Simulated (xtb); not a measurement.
## Geometry relaxation, with input and output: CH$_{8}$Si$_{3}$ (part 1 of 2)

CH$_{8}$Si$_{3}$, computed with GFN2-xTB (xtb 6.7.1).

The geometry comes from this level: GFN2-xTB.

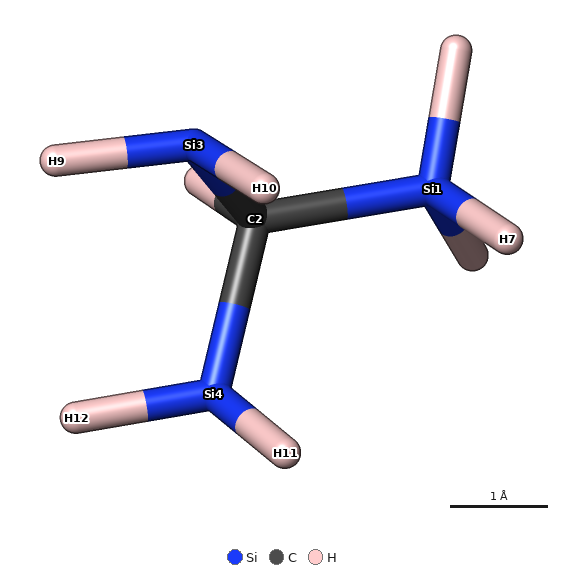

The input geometry (stick view, seen at a tilt; atoms are numbered from 1 in the order of the input). Bond lengths as drawn: C–H 1.09 Å, C–Si 1.90 Å and H–Si 1.46 to 1.47 Å.

**Input (mol.xyz)**
```
12

Si    -0.89735     1.32670    -0.87943
C     -0.48317    -0.01573     0.39795
Si     1.14942     0.28179     1.31506
Si    -0.17125    -1.72426    -0.36240
H     -2.13429     0.97481    -1.58218
H     -1.05762     2.61730    -0.20400
H      0.19489     1.42491    -1.84994
H     -1.29827    -0.08285     1.12063
H      1.43007    -0.70669     2.35757
H      2.29841     0.40095     0.42085
H      0.89464    -1.72242    -1.36111
H      0.07452    -2.77451     0.62700
```

Machine: 1 thread of Intel Xeon (Granite Rapids), 192 GiB of memory available, shared host.

Launched with:
```bash
xtb mol.xyz -o tight -c 0 --gfn2 -P 1 > run.log 2> xtb.err
```

**The program's output**
```
* xtb version 6.7.1
   ID    Z sym.   atoms
    1   14 Si     1, 3, 4
    2    6 C      2
    3    1 H      5-12

           -------------------------------------------------
          |                Calculation Setup                |
           -------------------------------------------------

          program call               : xtb mol.xyz -o tight -c 0 --gfn2 -P 1
          coordinate file            : mol.xyz
          omp threads                :                     1

molecular fragmentation (1/2 indicates fragments):
111111111212
# atoms in fragment 1/2:    10     2
 fragment masses (1/2) :      102.31        2.02
CMA distance (Bohr)    :   3.353
constraining FC (au)   :  0.0500

           -------------------------------------------------
          |                 G F N 2 - x T B                 |
           -------------------------------------------------

      * Hamiltonian:
        H0-scaling (s, p, d)           1.850000    2.230000    2.230000
        zeta-weighting                 0.500000
      * Dispersion:
        s8                             2.700000
        a1                             0.520000
        a2                             5.000000
        s9                             5.000000
      * Repulsion:
        kExp                           1.500000    1.000000
        rExp                           1.000000
      * Coulomb:
        alpha                          2.000000
        third order                    shell-resolved
        anisotropic                    true
        a3                             3.000000
        a5                             4.000000
        cn-shift                       1.200000
        cn-exp                         4.000000
        max-rad                        5.000000

          ...................................................
          :                      SETUP                      :
          :.................................................:
          :  # basis functions                  42          :
          :  # atomic orbitals                  39          :
          :  # shells                           19          :
          :  # electrons                        24          :
          :  max. iterations                   250          :
          :  Hamiltonian                  GFN2-xTB          :
          :  restarted?                      false          :
          :  GBSA solvation                  false          :
          :  PC potential                    false          :
          :  electronic temp.          300.0000000     K    :
          :  accuracy                    1.0000000          :
          :  -> integral cutoff          0.2500000E+02      :
          :  -> integral neglect         0.1000000E-07      :
          :  -> SCF convergence          0.1000000E-05 Eh   :
          :  -> wf. convergence          0.1000000E-03 e    :
          :  Broyden damping             0.4000000          :
          :  net charge                          0          :
          :  unpaired electrons                  0          :
          ...................................................

 iter      E             dE          RMSdq      gap      omega  full diag
   1    -11.3013797 -0.113014E+02  0.545E+00    0.75       0.0  T
   2    -11.3990708 -0.976912E-01  0.264E+00    0.75       1.0  T
   3    -11.4002530 -0.118212E-02  0.217E+00    0.72       1.0  T
   4    -11.3904132  0.983974E-02  0.213E+00    0.75       1.0  T
   5    -11.3667200  0.236932E-01  0.334E+00    0.79       1.0  T
   6    -11.4037334 -0.370133E-01  0.538E-01    0.73       1.0  T
   7    -11.4041926 -0.459208E-03  0.192E-01    0.74       1.0  T
   8    -11.4042103 -0.177487E-04  0.625E-02    0.74       1.0  T
   9    -11.4042172 -0.687278E-05  0.232E-02    0.74       1.2  T
  10    -11.4042179 -0.679247E-06  0.109E-02    0.74       2.7  T
  11    -11.4042182 -0.342836E-06  0.502E-03    0.74       5.7  T
  12    -11.4042183 -0.440625E-07  0.136E-03    0.74      21.2  T
  13    -11.4042183 -0.196581E-08  0.620E-04    0.74      46.6  T
  14    -11.4042183 -0.836563E-09  0.252E-04    0.74     114.7  T

   *** convergence criteria satisfied after 14 iterations ***

         #    Occupation            Energy/Eh            Energy/eV
      -------------------------------------------------------------
         1        2.0000           -0.7344049             -19.9842
       ...           ...                  ...                  ...
         6        2.0000           -0.4290173             -11.6742
         7        2.0000           -0.4232928             -11.5184
         8        2.0000           -0.4171025             -11.3499
         9        2.0000           -0.4142986             -11.2736
        10        2.0000           -0.3934990             -10.7077
        11        2.0000           -0.3900875             -10.6148
        12        2.0000           -0.2837613              -7.7215 (HOMO)
        13        0.0000           -0.2565678              -6.9816 (LUMO)
        14                         -0.1868434              -5.0843
        15                         -0.1758861              -4.7861
        16                         -0.1665127              -4.5310
        17                         -0.1518803              -4.1329
       ...                                ...                  ...
        39                          0.8775927              23.8805
      -------------------------------------------------------------
                  HL-Gap            0.0271935 Eh            0.7400 eV
             Fermi-level           -0.2701645 Eh           -7.3516 eV

 SCC (total)                   0 d,  0 h,  0 min,  0.006 sec
 SCC setup                      ...        0 min,  0.000 sec (  0.975%)
 Dispersion                     ...        0 min,  0.000 sec (  0.595%)
 classical contributions        ...        0 min,  0.000 sec (  0.189%)
 integral evaluation            ...        0 min,  0.001 sec ( 17.185%)
 iterations                     ...        0 min,  0.003 sec ( 51.029%)
 molecular gradient             ...        0 min,  0.002 sec ( 29.172%)
 printout                       ...        0 min,  0.000 sec (  0.754%)

         :::::::::::::::::::::::::::::::::::::::::::::::::::::
         ::                     SUMMARY                     ::
         :::::::::::::::::::::::::::::::::::::::::::::::::::::
         :: total energy             -11.286255722238 Eh    ::
         :: gradient norm              0.000411066406 Eh/a0 ::
         :: HOMO-LUMO gap              0.739973697588 eV    ::
         ::.................................................::
         :: SCC energy               -11.404202773409 Eh    ::
         :: -> isotropic ES            0.022892453389 Eh    ::
         :: -> anisotropic ES          0.003104264404 Eh    ::
         :: -> anisotropic XC          0.006805438673 Eh    ::
         :: -> dispersion             -0.011088469915 Eh    ::
         :: repulsion energy           0.117947051171 Eh    ::
         :: add. restraining           0.000000000000 Eh    ::
         :: total charge               0.000000000000 e     ::
         :::::::::::::::::::::::::::::::::::::::::::::::::::::

      -----------------------------------------------------------
     |                   =====================                   |
     |                        A N C O P T                        |
     |                   =====================                   |
     |               Approximate Normal Coordinate               |
     |                Rational Function Optimizer                |
      -----------------------------------------------------------
      -----------------------------------------------------------
     |                   =====================                   |
     |                        A N C O P T                        |
     |                   =====================                   |
     |               Approximate Normal Coordinate               |
     |                Rational Function Optimizer                |
      -----------------------------------------------------------

          ...................................................
          :                      SETUP                      :
          :.................................................:
          :   optimization level             tight          :
          :   max. optcycles                   200          :
          :   ANC micro-cycles                  20          :
          :   degrees of freedom                30          :
          :.................................................:
          :   RF solver                   davidson          :
          :   write xtbopt.log                true          :
          :   linear?                        false          :
          :   energy convergence         0.1000000E-05 Eh   :
          :   grad. convergence          0.8000000E-03 Eh/α :
          :   maxmium RF displ.          1.0000000          :
          :   Hlow (freq-cutoff)         0.1000000E-01      :
          :   Hmax (freq-cutoff)         5.0000000          :
          :   S6 in model hess.         20.0000000          :
          ...................................................

generating ANC from exact Hessian ...
Using Lindh-Hessian (1995)
 Shifting diagonal of input Hessian by    9.1566471470934940E-003
 Lowest  eigenvalues of input Hessian
    0.000000    0.000000    0.000000    0.000000    0.000000    0.000000
    0.010000    0.010049    0.010490    0.011409    0.011793    0.012814
    0.021705    0.021876    0.023271    0.023680    0.026619    0.031069
 Highest eigenvalues
    0.597936    0.600119    0.601464    0.741241    0.809341    0.967697

........................................................................
.............................. CYCLE    1 ..............................
........................................................................

 iter      E             dE          RMSdq      gap      omega  full diag
   1    -11.4042183 -0.114042E+02  0.503E-05    0.74       0.0  T
   2    -11.4042183  0.520295E-11  0.510E-05    0.74     565.9  T
   3    -11.4042183  0.283276E-10  0.106E-04    0.74     273.4  T
     SCC iter.                  ...        0 min,  0.001 sec
     gradient                   ...        0 min,  0.002 sec
 * total energy  :   -11.2862557 Eh     change       -0.5808332E-10 Eh
   gradient norm :     0.0004113 Eh/α   predicted     0.0000000E+00 (-100.00%)
   displ. norm   :     0.0065402 α      lambda       -0.7073680E-06
   maximum displ.:     0.0027675 α      in ANC's #2, #6, #12, ...

   *** GEOMETRY OPTIMIZATION CONVERGED AFTER 1 ITERATIONS ***

------------------------------------------------------------------------
 total energy gain   :        -0.0000000 Eh       -0.0000 kcal/mol
 total RMSD          :         0.0000000 a0        0.0000 Å
 total power (kW/mol):        -0.0000002 (step)   -0.0000 (real)
------------------------------------------------------------------------

 ANCopt (total)                0 d,  0 h,  0 min,  0.005 sec
 optimizer setup                ...        0 min,  0.000 sec (  0.758%)
 model hessian                  ...        0 min,  0.001 sec ( 11.657%)
 ANC generation                 ...        0 min,  0.000 sec (  2.676%)
 coordinate transformation      ...        0 min,  0.000 sec (  0.183%)
 single point calculation       ...        0 min,  0.004 sec ( 79.157%)
 optimization log               ...        0 min,  0.000 sec (  0.888%)
 hessian update                 ...        0 min,  0.000 sec (  0.013%)
 rational function              ...        0 min,  0.000 sec (  1.881%)

================
 final structure:
================
12
 xtb: 6.7.1
Si          -0.89735000000000        1.32670000000000       -0.87943000000000
C           -0.48317000000000       -0.01573000000000        0.39795000000000
Si           1.14942000000000        0.28179000000000        1.31506000000000
Si          -0.17125000000000       -1.72426000000000       -0.36240000000000
H           -2.13429000000000        0.97481000000000       -1.58218000000000
H           -1.05762000000000        2.61730000000000       -0.20400000000000
H            0.19489000000000        1.42491000000000       -1.84994000000000
H           -1.29827000000000       -0.08285000000000        1.12063000000000
H            1.43007000000000       -0.70669000000000        2.35757000000000
H            2.29841000000000        0.40095000000000        0.42085000000000
H            0.89464000000000       -1.72242000000000       -1.36111000000000
H            0.07452000000000       -2.77451000000000        0.62700000000000

 Bond Distances (Angstroems)
```

The xtb run behind this (12 atoms in its input) took 0.04 s of wall time on one thread of Intel Xeon 6975P-C (Granite Rapids). The machine was shared with other jobs, which can slow a run.
